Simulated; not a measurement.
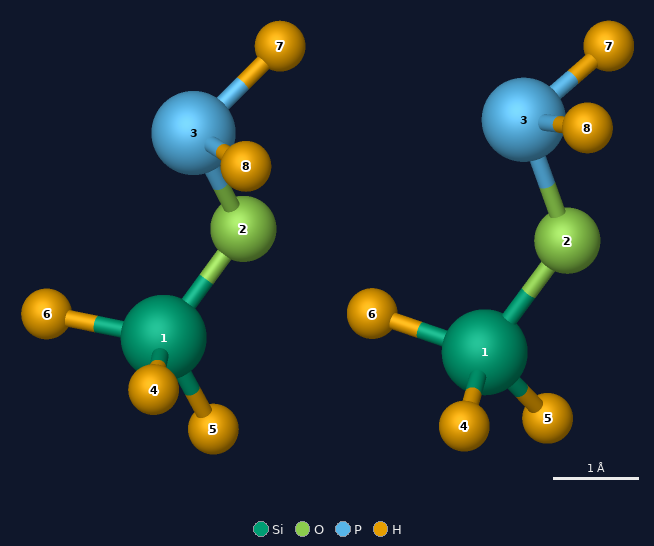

Two geometries of SiPH5O (coarse preliminary run), drawn at one scale. One is the start of a relaxation, the other its converged end. Style: ball-and-stick. Shown from a free direction.

Level of theory: RKS PBE-D4/def2-SVP. Settings: force threshold 0.03 eV/Å; at most 200 steps.

> Which one is relaxed?

The right one is the relaxed one. The start comes from a force field. H8 moves most after the best rigid fit: 0.51 Å. By element the largest moves are H 0.51 Å, O 0.36 Å, Si 0.19 Å, P 0.18 Å. Some distances before and after: Si1–P3 2.647 → 3.009 Å, Si1–O2 1.596 → 1.689 Å, O2–P3 1.610 → 1.689 Å, Si1–H4 1.440 → 1.507 Å. Bond angles that change, for instance: Si1–O2–P3 111.3° → 125.9°, H5–Si1–H6 105.0° → 110.3°, O2–Si1–H5 110.8° → 106.4°. Among other motions, torsion angles change about O2–P3 by about 25°, Si1–O2 by about 20°. The energy falls by 12.7 kcal/mol in 6 geometry steps. The largest force component goes from 3.6 to 0.029 eV/Å. The run took 6.5 s on 2 threads of AMD EPYC 7B13, with other jobs on the host.
